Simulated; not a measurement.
## Ga2Se2 bilayer (AB) in a perpendicular field

Wanted: the out-of-plane response of the Ga2Se2 bilayer (AB). A positive field points along +c.

Program: an electronic-structure code. Level of theory: plane-wave DFT, RPBE-D3(BJ), built-in PAW, in the first sound run; inputs show where later runs differ. Results are calculated unless marked as measured.

## (1) The starting structure

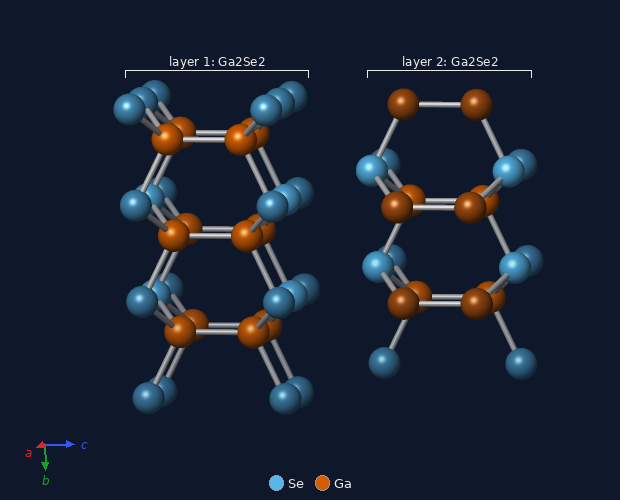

Start, viewed from the side, with the c axis across the page; selenium blue, gallium orange. 1×2×1 cells are drawn. Some periodic images of atoms are drawn too.

The cell holds 8 atoms: 4 Se and 4 Ga. Cell: a = 3.822 Å, b = 3.822 Å, c = 30.238 Å, α = 90.0°, β = 90.0°, γ = 120.0°. Regions: layer 1: Ga2Se2, 4 atoms (2 Se and 2 Ga); layer 2: Ga2Se2, 4 atoms (2 Se and 2 Ga). Vacuum lies along c.

## (2) Relaxing the slab

The starting cell is a guess, so the in-plane lattice and the atoms are relaxed first, with the slab cut off from its images along the normal. The program lengthens the vector along the normal by itself, so c and the volume that it reports differ from the typed ones.

Input file input.yaml:

```yaml
crystal:
  lattice:
    - [3.822, 0.0, 0.0]
    - [-1.911, 3.3099490933, 0.0]
    - [0.0, 0.0, 30.2382099526]
  atoms:
    - { symbol: Se, position: [0.3333333333, 0.6666666667, 0.2976366661] }
    - { symbol: Ga, position: [0.0, 0.0, 0.3328422054] }
    - { symbol: Ga, position: [0.0, 0.0, 0.4135348127] }
    - { symbol: Se, position: [0.3333333333, 0.6666666667, 0.4487403519] }
    - { symbol: Se, position: [0.6666666667, 0.3333333333, 0.5512596481] }
    - { symbol: Ga, position: [0.3333333333, 0.6666666667, 0.5864651873] }
    - { symbol: Ga, position: [0.3333333333, 0.6666666667, 0.6671577946] }
    - { symbol: Se, position: [0.6666666667, 0.3333333333, 0.7023633339] }
  periodic: [true, true, false]
kpoints:
  mp_grid: { grid: [12, 12, 1] }
hamiltonian:
  xc: rpbe
  dispersion: d3bj
scf:
  occupations: { method: fermi_dirac, width: 0.05 }
  convergence: { dr2_threshold: 1.0e-09 }
relax:
  f_tol: 0.004
  max_steps: 90
  cell: {}
output:
  write_potential: true
  write_density: true
  volumetric_format: npy
```

Started as:

```sh
$ dft run input.yaml --threads 8 --pin off --max-ram 12288MiB --backend cpu --events-out ev --progress --plain --runs-dir out
```

Numbers of over 12 decimals in the logs are rounded to 6 here.

Output:

```text
Warning: crystal.periodic: the lattice vector that does not repeat stood 0.000° off the slab's normal, 30.238 Å along it as the deck builds it. The run solves the slab on a vector along the normal, 48.276 Å long, with every atom where it was (on the deck's vector they left 18.00 Å outside them, and the widest stretch free of ions among them is 3.10 Å). A fractional position that the run reports is one of the run's ce [...]
Warning: relax.cell: scf.convergence.dr2_threshold = 1e-9 eV is looser than the 1.6176715018e-10 eV advised for a relaxation that steers and ends on the stress (1e-10 eV for each atom of the cell: 8, times the square of relax.cell.stress_2d_tol = 0.05 N/m over 22.2 Å (the atoms' height at the walk's start and 5 Å past either face), 2.248e-2 GPa, over a crystal's default 0.05). What an SCF threshold leaves in a stress goes as its square root, and in the free energy as the threshold itself, and one threshold admits the most on a small cell: [figures from the program's tests cut] Set scf.convergence.dr2_threshold to 1.6176715018e-10 eV or tighter. [rest of the remark cut]
crystal.periodic: the lattice vector that does not repeat stood 0.000° off the slab's normal, 30.238 Å along it as the deck builds it. The run solves the slab on a vector along the normal, 48.276 Å long, with every atom where it was (on the deck's vector they left 18.00 Å outside them, and the widest stretch free of ions among them is 3.10 Å). A fractional position that the run reports is one of the run's cell, which [...]
Engine: dft, aarch64-unknown-linux-gnu
Pseudopotentials: kind: paw
Pseudopotential: Se, paw, valence charge 16, recommended cutoff 420 eV (normal), Se.paw
Pseudopotential: Ga, paw, valence charge 13, recommended cutoff 420 eV (normal), Ga.paw
Functional definition: RPBE
  parameter kappa = 0.804
  parameter beta = 0.066725
  exchange = rpbe_x(kappa = kappa, mu = beta*pi^2/3)
  correlation = pbe_c(beta = beta)
Crystal: 8 atoms, lattice volume = 610.727 Å³
Basis set: ecut = 420 eV, 11921 PW (Γ), exchange–correlation on 54×54×648 points (8 copies of the dense FFT grid, shifted against one another)
Bands: 70, of which v1, the nominal top of the filled ones, is band 58 counted from 1 (57 counted from 0)
Symmetry: 6 space group operations
Space group: P3m1 (ITA 156), of the structure as read, at distance tolerance 8.5e-5 Å
k-points: 19 of 144 (time reversal used)
Non-local potential: Se, projectors of the file, l = 0: 2, l = 1: 2, l = 2: 3, l = 3: 1
Non-local potential: Ga, projectors of the file, l = 0: 2, l = 1: 2, l = 2: 3, l = 3: 1
PAW form: soft (Blöchl's): semilocal exchange-correlation on the pseudo side does not see the compensation charge
PAW frozen core: Se, regenerated for the run's functional, and the local potential with it (the file was generated under x = pbe(κ = 0.804, μ = 0.219515), c = pbe(β = 0.066725))
PAW frozen core: Ga, regenerated for the run's functional, and the local potential with it (the file was generated under x = pbe(κ = 0.804, μ = 0.219515), c = pbe(β = 0.066725))
PAW one-centre angular grid: Se, 590 points (default); XC on 64 Gauss nodes
PAW one-centre angular grid: Ga, 590 points (default); XC on 64 Gauss nodes
Initial density: superposition of atomic densities (neutral atoms: chi_scale 0, normalization atom), corrected by the library's trained network
Initial wavefunctions: pseudopotential atomic-orbital guess
Functional: x = rpbe, c = pbe(β = 0.066725)
SCF iter   1: F=—  HF=-37068.790917 eV  |F-HF|=—  |Δ(HF+E_count)|=         —  Δρ=1.95e-3  dr2=1.13e-2  ethr=1.77e-3  ⟨swp⟩=9.5  Hψ=6456  notcnv=0  defer=14
preconditioner: auto → Resta (q_TF=auto, 2.069 Å⁻¹)  ε∞=1.8  [insulator: Δε(μ)=1.032 eV  Ē_g=14.652 eV  σ=0.050 eV  W_gap=1.00  n_scr=108 (ndim 8)  ℏωp=13.1 eV  f_vac=0.678  D(μ)=0.00/eV (n_scr^D=0)  ε∞_Penn≈1.8  vacuum switching on, ρ_ref=1.6e-2 e/Å³]
SCF iter   2: F=—  HF=-37068.784865 eV  |F-HF|=—  |Δ(HF+E_count)|=   6.05e-3  Δρ=7.22e-4  dr2=3.79e-3  ethr=9.76e-6  ⟨swp⟩=3.4  Hψ=3460  notcnv=0  defer=108
SCF iter   3: F=—  HF=-37068.784035 eV  |F-HF|=—  |Δ(HF+E_count)|=   8.30e-4  Δρ=4.17e-4  dr2=1.59e-3  ethr=3.27e-6  ⟨swp⟩=2.0  Hψ=1950  notcnv=0  defer=108
SCF iter   4: F=—  HF=-37068.784595 eV  |F-HF|=—  |Δ(HF+E_count)|=   5.61e-4  Δρ=2.66e-4  dr2=3.14e-3  ethr=1.37e-6  ⟨swp⟩=3.7  Hψ=2425  notcnv=0  defer=108
SCF iter   5: F=—  HF=-37068.784337 eV  |F-HF|=—  |Δ(HF+E_count)|=   2.58e-4  Δρ=9.56e-5  dr2=4.58e-5  ethr=1.37e-6  ⟨swp⟩=2.1  Hψ=1400  notcnv=0  defer=108
SCF iter   6: F=—  HF=-37068.784373 eV  |F-HF|=—  |Δ(HF+E_count)|=   3.65e-5  Δρ=3.52e-5  dr2=1.51e-5  ethr=3.95e-8  ⟨swp⟩=3.2  Hψ=2529  notcnv=0  defer=108
SCF iter   7: F=—  HF=-37068.784384 eV  |F-HF|=—  |Δ(HF+E_count)|=   1.04e-5  Δρ=1.83e-5  dr2=1.53e-5  ethr=1.30e-8  ⟨swp⟩=2.7  Hψ=2028  notcnv=0  defer=108
SCF iter   8: F=—  HF=-37068.784385 eV  |F-HF|=—  |Δ(HF+E_count)|=   7.94e-7  Δρ=9.88e-6  dr2=1.14e-6  ethr=1.30e-8  ⟨swp⟩=2.7  Hψ=1561  notcnv=0  defer=108
SCF iter   9: F=—  HF=-37068.784493 eV  |F-HF|=—  |Δ(HF+E_count)|=   1.09e-4  Δρ=3.70e-6  dr2=8.30e-8  ethr=9.80e-10  ⟨swp⟩=3.0  Hψ=2275  notcnv=0  defer=110
SCF iter  10: F=—  HF=-37068.784494 eV  |F-HF|=—  |Δ(HF+E_count)|=   1.99e-7  Δρ=1.12e-6  dr2=1.18e-8  ethr=7.16e-11  ⟨swp⟩=3.2  Hψ=2318  notcnv=0  defer=110
SCF iter  11: F=—  HF=-37068.784494 eV  |F-HF|=—  |Δ(HF+E_count)|=   2.16e-8  Δρ=6.19e-7  dr2=6.08e-9  ethr=1.01e-11  ⟨swp⟩=2.7  Hψ=2610  notcnv=0  defer=110
SCF iter  12: F=-37068.784494 eV  HF=-37068.784494 eV  |F-HF|=2.91e-9  |Δ(HF+E_count)|=   2.08e-9  Δρ=1.98e-7  dr2=3.29e-10  ethr=1.00e-12  ⟨swp⟩=8.7  Hψ=9734  notcnv=0
SCF 1 converged in 12 iterations: F = -37068.784494 eV  dr2 = 3.29e-10
  greatest PAW one-centre occupation: 1.000 electrons in one spin orbital (limit 2), on the Se atom at site 3 (counted from 0), in its partial waves of l = 2
relax step   1: F+E_penalty+E_count = -37068.78449360 eV  Δ(F+E_penalty+E_count) = +0.000e0 eV  max|allowed force component| = 6.825e-1 eV/Å  Δτ_max = 0.0000 Å  P = -7.813 N/m  Ω = 610.727 Å³  fix = [c, alpha, beta]  reactions: c -0.000 N/m  (12 SCF iters, accepted)
Crystal: 8 atoms, lattice volume = 567.967 Å³
Basis set: ecut = 420 eV, 11153 PW (Γ), exchange–correlation on 54×54×648 points (8 copies of the dense FFT grid, shifted against one another)
Initial density: handed on by an earlier stage of this run
Initial wavefunctions: those handed on with the density
iter 1 solved again at ethr=1.04e-4 eV; its pass at ethr=3.10e-3 eV (dr2=1.21e-1 eV) is discarded
[...]
SCF iter  14: F=-37069.465922 eV  HF=-37069.465922 eV  |F-HF|=3.64e-11  |Δ(HF+E_count)|=  9.53e-10  Δρ=1.97e-7  dr2=4.27e-10  ethr=1.00e-12  ⟨swp⟩=8.7  Hψ=9691  notcnv=0
SCF 3 converged in 14 iterations: F = -37069.465922 eV  dr2 = 4.27e-10
relax step   3: F+E_penalty+E_count = -37069.46592196 eV  Δ(F+E_penalty+E_count) = -1.446e-1 eV  max|allowed force component| = 5.572e-1 eV/Å  Δτ_max = 0.1941 Å  P = -2.046 N/m  Ω = 538.418 Å³  energy of the carried Pulay correction = +4.830e-3 eV  fix = [c, alpha, beta]  reactions: c -0.000 N/m  (14 SCF iters, accepted)
[...]
relax step   4: F+E_penalty+E_count = -37069.50378843 eV  Δ(F+E_penalty+E_count) = -3.787e-2 eV  max|allowed force component| = 5.208e-2 eV/Å  Δτ_max = 0.0693 Å  P = -0.066 N/m  Ω = 534.565 Å³  energy of the carried Pulay correction = +5.105e-3 eV  fix = [c, alpha, beta]  reactions: c -0.000 N/m  (11 SCF iters, accepted)
[...]
relax step   5: F+E_penalty+E_count = -37069.50397908 eV  Δ(F+E_penalty+E_count) = -1.907e-4 eV  max|allowed force component| = 2.381e-2 eV/Å  Δτ_max = 0.0121 Å  P = +0.032 N/m  Ω = 534.142 Å³  energy of the carried Pulay correction = +5.135e-3 eV  fix = [c, alpha, beta]  reactions: c +0.000 N/m  (11 SCF iters, accepted)
[...]
relax step   6: F+E_penalty+E_count = -37069.50404035 eV  Δ(F+E_penalty+E_count) = -6.127e-5 eV  max|allowed force component| = 3.139e-4 eV/Å  Δτ_max = 0.0030 Å  P = +0.002 N/m  Ω = 534.286 Å³  energy of the carried Pulay correction = +5.125e-3 eV  fix = [c, alpha, beta]  reactions: c +0.000 N/m  (8 SCF iters, accepted)
Basis set: ecut = 420 eV, 10283 PW (Γ), exchange–correlation on 48×48×648 points (8 copies of the dense FFT grid, shifted against one another)
Initial wavefunctions: pseudopotential atomic-orbital guess (no wavefunctions were taken with the density)
iter 1 solved again at ethr=2.55e-7 eV; its pass at ethr=3.10e-3 eV (dr2=2.95e-4 eV) is discarded
SCF iter   1: F=—  HF=-37069.498924 eV  |F-HF|=—  |Δ(HF+E_count)|=         —  Δρ=8.68e-5  dr2=1.32e-5  ethr=2.55e-7  ⟨swp⟩=5.2  Hψ=11625  notcnv=0
preconditioner: auto → Resta (q_TF=auto, 2.115 Å⁻¹)  ε∞=1.9  [insulator: Δε(μ)=1.559 eV  Ē_g=14.891 eV  σ=0.050 eV  W_gap=1.00  n_scr=86 (ndim 8)  ℏωp=14.0 eV  f_vac=0.679  D(μ)=0.00/eV (n_scr^D=0)  ε∞_Penn≈1.9  vacuum switching on, ρ_ref=1.6e-2 e/Å³]
SCF iter   2: F=—  HF=-37069.499005 eV  |F-HF|=—  |Δ(HF+E_count)|=   8.09e-5  Δρ=7.87e-5  dr2=1.41e-5  ethr=1.14e-8  ⟨swp⟩=3.3  Hψ=2939  notcnv=0
SCF iter   3: F=—  HF=-37069.499011 eV  |F-HF|=—  |Δ(HF+E_count)|=   5.38e-6  Δρ=1.08e-5  dr2=7.41e-7  ethr=1.14e-8  ⟨swp⟩=2.3  Hψ=2200  notcnv=0
SCF iter   4: F=—  HF=-37069.499117 eV  |F-HF|=—  |Δ(HF+E_count)|=   1.06e-4  Δρ=4.03e-6  dr2=5.45e-7  ethr=6.39e-10  ⟨swp⟩=2.8  Hψ=2596  notcnv=0
SCF iter   5: F=—  HF=-37069.499116 eV  |F-HF|=—  |Δ(HF+E_count)|=   7.57e-8  Δρ=2.00e-6  dr2=7.51e-8  ethr=4.70e-10  ⟨swp⟩=2.2  Hψ=1516  notcnv=0
SCF iter   6: F=—  HF=-37069.499116 eV  |F-HF|=—  |Δ(HF+E_count)|=   1.83e-9  Δρ=1.23e-6  dr2=1.88e-8  ethr=6.47e-11  ⟨swp⟩=3.2  Hψ=2362  notcnv=0
SCF iter   7: F=—  HF=-37069.499116 eV  |F-HF|=—  |Δ(HF+E_count)|=   2.82e-9  Δρ=5.47e-7  dr2=1.97e-9  ethr=1.62e-11  ⟨swp⟩=2.1  Hψ=1688  notcnv=0
SCF iter   8: F=-37069.499116 eV  HF=-37069.499116 eV  |F-HF|=1.16e-10  |Δ(HF+E_count)|=  5.53e-10  Δρ=2.15e-7  dr2=6.51e-10  ethr=1.00e-12  ⟨swp⟩=13.5  Hψ=10538  notcnv=0
SCF 7 converged in 8 iterations: F = -37069.499116 eV  dr2 = 6.51e-10
relax step   7: F+E_penalty+E_count = -37069.49911643 eV  Δ(F+E_penalty+E_count) = +4.924e-3 eV  max|allowed force component| = 3.682e-4 eV/Å  Δτ_max = 0.0000 Å  P = -0.010 N/m  Ω = 534.286 Å³  fix = [c, alpha, beta]  reactions: c -0.000 N/m  stress off target by 1.05e-2 N/m on what of the cell is left free  SCF on the basis re-selected at this cell (its energy is not comparable with the rows above)  (8 SCF iters)
basis re-selected at this cell: Δ(F+E_penalty+E_count) = +4.924e-3 eV, ΔP = -0.012 N/m vs the last step (what re-selecting the basis moved, of the pressure what is left beyond the Pulay correction that the steps carried, after the strain that the cell walked since its last selection, with what the two solves' SCF thresholds leave and, on support functions, any second-order correction that the steps lacked; it is no measure of the basis error at this ecutwfc). The dense FFT grid was sized anew with the basis: this SCF ran on 24×24×324 points, the steps before it on 27×27×324, so part of this shift can come from that change (see relax.cell in the input reference). [rest of the remark cut]
SCF converged after 8 iterations
Free energy (F): -37069.499116 eV
Harris-Foulkes:  -37069.499116 eV  (|F-HF|=1.16e-10)
Internal energy: -37069.499116 eV  (E = F + TS)
E sigma→0 (E₀):  -37069.499116 eV
Entropy (-TS):   -0.000000 eV (-0.000 meV/atom)
Fermi energy:    -4.326406 eV
--- Per-component energies (eV) ---
  E_band       = -3281.733631
  E_kinetic    = 946.384227
  E_local      = -814010.948321  (includes V_loc(G=0)·N_el)
  E_nonlocal   = -693.396015
  E_hartree    = 405928.115028
  E_xc         = -699.477618
  E_vxc        = -630.768628  (∫ρ·V_xc dr)
  E_paw        = -15640.333121  (= ΣΔE_a)
  E_vpaw       = -749.245044  (= ΣTr[D̂ρ^β])
  E_aug_tail   = -0.002792  (compensation charges beyond the density's cutoff)
  E_ewald      = 387112.948796
  E_disp       = -11.194626  (pairwise vdW)
  E_core_change = -1.594675  (= ΣΔE_core)
  E_smearing   = -0.000000  (= −TS)
  E_closure    = 0.000000  (closes the sum)
  Σ components = -37069.499116   (vs F -37069.499116, Δ=0.00e0)
--- Forces (eV/Å), atoms counted from 1 ---
  atom   1  Se     0.00000000     0.00000000     0.00036836
  atom   2  Ga    -0.00000000    -0.00000000     0.00030357
  atom   3  Ga    -0.00000000    -0.00000000    -0.00008811
  atom   4  Se     0.00000000     0.00000000    -0.00021127
  atom   5  Se     0.00000000     0.00000000     0.00024728
  atom   6  Ga    -0.00000000    -0.00000000     0.00004084
  atom   7  Ga    -0.00000000    -0.00000000    -0.00032745
  atom   8  Se     0.00000000     0.00000000    -0.00033194
  max |Σ_I F_I| component: 1.29e-6 eV/Å
--- 2D stress c σ (N/m, compression-positive) ---
       -0.010491      -0.000000      -0.000000
       -0.000000      -0.010491      -0.000000
       -0.000000      -0.000000      -0.000000
  P = ½ c Tr σ = -0.0105 N/m
--- Band table (eV; the first three rows and the last of 19) ---
  k-point 0: bands = [... 54 lower, -5.6405, -5.5579, -5.5579, -5.2820, -2.7567, -2.0249, -1.5687, -1.5502, ... 8 higher]
  k-point 1: bands = [... 54 lower, -5.8502, -5.7705, -5.6706, -5.1357, -2.2633, -1.7324, -1.2920, -1.1358, ... 8 higher]
  k-point 2: bands = [... 54 lower, -6.1828, -6.1033, -5.9563, -5.2101, -1.9933, -1.8352, -1.6945, -1.3275, ... 8 higher]
  k-point 18: bands = [... 54 lower, -7.5516, -7.4099, -7.2951, -6.9146, -3.5766, -3.2582, -2.0720, -2.0568, ... 8 higher]
  the weakly bound empty levels are not read free of the cell's end (no_gap_told)
--- Relaxed structure (6 steps of the walk, 6 accepted, 1 SCFs on fresh bases) ---
  F+E_penalty+E_count = -37069.49911643 eV   max|allowed force component| = 3.682e-4 eV/Å   (the final SCF, on the basis selected at the relaxed cell)
  cell:  # Å, volume = 534.2862 Å³
    - [3.574820, 0, 0]
    - [-1.787410, 3.095885, 0]
    - [0, 0, 48.276420]
  atoms:
    - { symbol: Se, position: [0.333333, 0.666667, 0.186898] }
    - { symbol: Ga, position: [3.4444174315716116e-17, -6.245004513678064e-17, 0.212608] }
    - { symbol: Ga, position: [3.2469153091668943e-17, -6.245004513678064e-17, 0.261931] }
    - { symbol: Se, position: [0.333333, 0.666667, 0.287542] }
    - { symbol: Se, position: [0.666667, 0.333333, 0.338721] }
    - { symbol: Ga, position: [0.333333, 0.666667, 0.364450] }
    - { symbol: Ga, position: [0.333333, 0.666667, 0.413781] }
    - { symbol: Se, position: [0.666667, 0.333333, 0.439492] }
```

Elapsed: 83 s, on 8 threads of Arm Neoverse V2, shared host; peak memory 2.1 GiB; 11 min of CPU time.

The steps of the relaxation:

| step | energy less that of the first step (eV) | largest force component (eV/Å) | volume (Å³) |
| --- | --- | --- | --- |
| 1 | 0.0000 | 0.6825 | 610.73 |
| 2 | -0.5368 | 0.3511 | 567.97 |
| 3 | -0.6814 | 0.5572 | 538.42 |
| 4 | -0.7193 | 0.0521 | 534.57 |
| 5 | -0.7195 | 0.0238 | 534.14 |
| 6 | -0.7195 | 0.0003 | 534.29 |
| 7* | -0.7146 | 0.0004 | 534.29 |

Relaxation steps marked * repeat the geometry before them on a plane-wave basis chosen anew for their cell, so energy and pressure can jump there.

The run keeps the 6 symmetry operations that it works with, so distortions that break them were not tested.

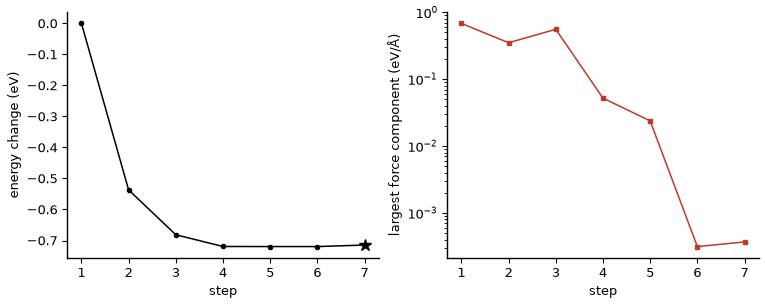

Energy and largest force along the relaxation. Stars mark steps on a basis chosen anew.

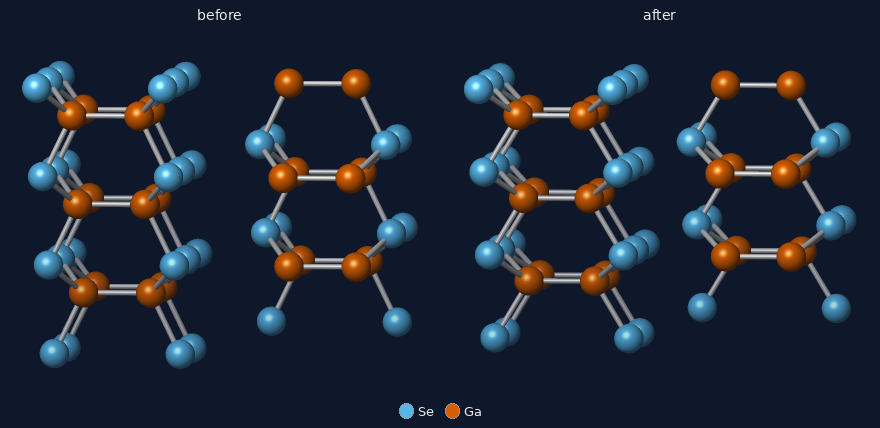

Before and after, at one scale.

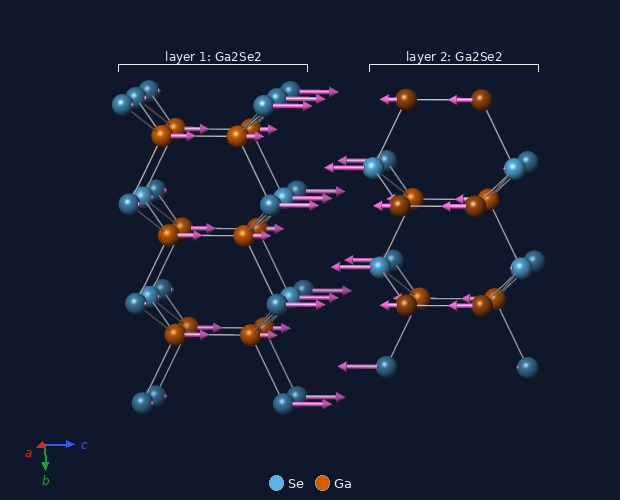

Displacements in the relaxation, exaggerated, measured against the changing cell; the longest in the cell stands for 0.32 Å. 1×2×1 cells are drawn. Some periodic images of atoms are drawn too.

| cell as run | before | after | change |
| --- | --- | --- | --- |
| a (Å) | 3.822 | 3.575 | -6.5 % |
| b (Å) | 3.822 | 3.575 | -6.5 % |

The atoms that moved most (Å, along periodic axes as changes of fractional coordinates times the final cell, across vacuum about the mean position):

```
atom     dx     dy      dz  length
 Se5  0.000  0.000  -0.317   0.317
 Se4  0.000  0.000   0.312   0.312
 Ga2  0.000  0.000   0.199   0.199
 Ga7  0.000  0.000  -0.198   0.198
 Ga3  0.000  0.000   0.141   0.141
 Ga6  0.000  0.000  -0.139   0.139
 Se1  0.000  0.000   0.023   0.023
 Se8  0.000  0.000  -0.021   0.021
```

The relaxed structure:

```cif
data_structure
_symmetry_space_group_name_H-M 'P 1'
_symmetry_Int_Tables_number 1
_cell_length_a 3.5748
_cell_length_b 3.5748
_cell_length_c 48.2764
_cell_angle_alpha 90.000
_cell_angle_beta 90.000
_cell_angle_gamma 120.000
_cell_volume 534.29
loop_
_atom_site_label
_atom_site_type_symbol
_atom_site_fract_x
_atom_site_fract_y
_atom_site_fract_z
_atom_site_occupancy
Se1 Se 0.33333 0.66667 0.18690 1
Ga2 Ga 0.00000 0.00000 0.21261 1
Ga3 Ga 0.00000 0.00000 0.26193 1
Se4 Se 0.33333 0.66667 0.28754 1
Se5 Se 0.66667 0.33333 0.33872 1
Ga6 Ga 0.33333 0.66667 0.36445 1
Ga7 Ga 0.33333 0.66667 0.41378 1
Se8 Se 0.66667 0.33333 0.43949 1
```

The lattice constant a goes from 3.822 to 3.575 Å.

(Continued in part 2 of 4.)

[Logs are printed without paths, hosts, clocks, repeated set-up lines and the standing remarks that a program may print on its own settings, such as how far it seeks lower states.]

[Hosts, paths, dates, database ids (printed as entryN), source tags and the programs' standing remarks are cut or masked in the printed files.]

[Maps of the electrostatic potential energy from the program leave out the sawtooth potential of an applied field or a dipole correction, so their vacuum need not be flat; planar profiles and work functions include it.]
